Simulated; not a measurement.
# Which band structure is which?

SbSI and BiSI in single layers of one structure, both calculated with the PBE functional. They differ in one element alone, Sb and Bi, which stand in one column of the periodic table. Each panel has its zero at its own valence-band top.

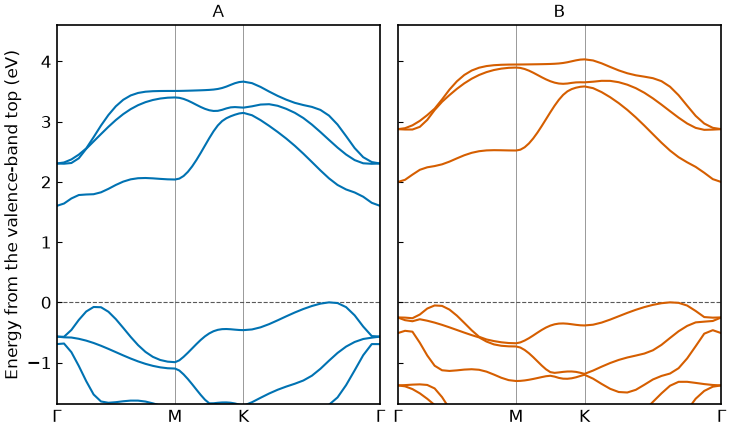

**Which panel shows which compound? The gap rises down the column in these runs.**

A is SbSI and B is BiSI.

| compound | a (Å) | gap on the path (eV) | kind | valence top | conduction bottom |
| --- | --- | --- | --- | --- | --- |
| SbSI | 4.02 | 1.60 | indirect | between Γ and K (about 38 % of the way from Γ) | Γ |
| BiSI | 4.13 | 2.00 | indirect | between Γ and K (about 37 % of the way from Γ) | Γ |

Both gaps are indirect on this path. Spin–orbit coupling is left out, which matters most for the heaviest of them.

Wall times of the underlying runs (SCF, bands and DOS, PBE-D3(BJ), 3 atoms, k-mesh 12×12×1, cutoff 420 eV), on shared hosts:

| formula | hardware | wall time |
| --- | --- | --- |
| SbSI | 4 threads of Arm Neoverse V2 | 11 s |
| BiSI | 4 threads of AMD EPYC 9R45 (Zen 5) | 5.5 s |
